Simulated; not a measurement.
Single-point calculation of GeH

The run: single-point calculation of GeH (slab, 4 atoms in the cell). Method and program: DFT, LDA, plane waves, PAW.

The geometry comes from this level: r2SCAN.

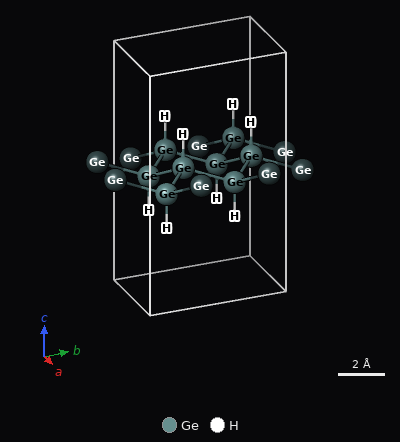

Fig. 1: The structure (ball-and-stick view of the 2 × 2 repeat of the cell, with the vacuum cut short, seen slightly off an axis; neighbours outside the cell are drawn fainter). Near neighbours in the crystal (not all of them lie inside the picture): Ge has 3 Ge at 2.43 Å and 1 H at 1.53 Å; H has 1 Ge at 1.53 Å.

### Outcome

| quantity | value |
| --- | --- |
| outcome | refused by the program |
| hardware | 4 threads of Arm Neoverse V1, 24 GiB of memory available, shared host |

### What went wrong

Some settings of this run were drawn to be unusual or wrong. The program refused the input: “invalid value for `output.optics.sigma`: must be finite and > 0; got -0.1 eV”

### The input
```yaml
crystal:
  lattice:
    - [4.0118177241, 0.0, 0.0]
    - [-2.005908862, 3.4743360644, 0.0]
    - [0.0, 0.0, 31.3716]
  atoms:
    - { symbol: Ge, position: [0.3333333333, 0.6666666667, 0.3304570051] }
    - { symbol: Ge, position: [0.6666666667, 0.3333333333, 0.3070622799] }
    - { symbol: H, position: [0.3333333333, 0.6666666667, 0.3793750037] }
    - { symbol: H, position: [0.6666666667, 0.3333333333, 0.2581442813] }
  periodic: [true, true, false]
kpoints:
  mp_grid: { grid: [6, 6, 1] }
hamiltonian:
  xc: lda
scf:
  occupations: { method: fixed }
output:
  optics:
    e_range: [0, 15]
    de: 0.1
    sigma: -0.1
    scissors: 0
    scheme: gaussian
    bands: scf
```

Run as:
```bash
dft run input.yaml --threads 4 --pin off --max-ram 5529MiB --backend cpu --events-out ev --progress --plain --runs-dir out
```

### The program's output
```
Error: invalid value for `output.optics.sigma`: must be finite and > 0; got -0.1 eV
```

The run behind this (4 atoms in its input) lasted 0.1 s of wall time on 4 threads of Arm Neoverse V1. The machine was shared with other jobs. The program was a development build.
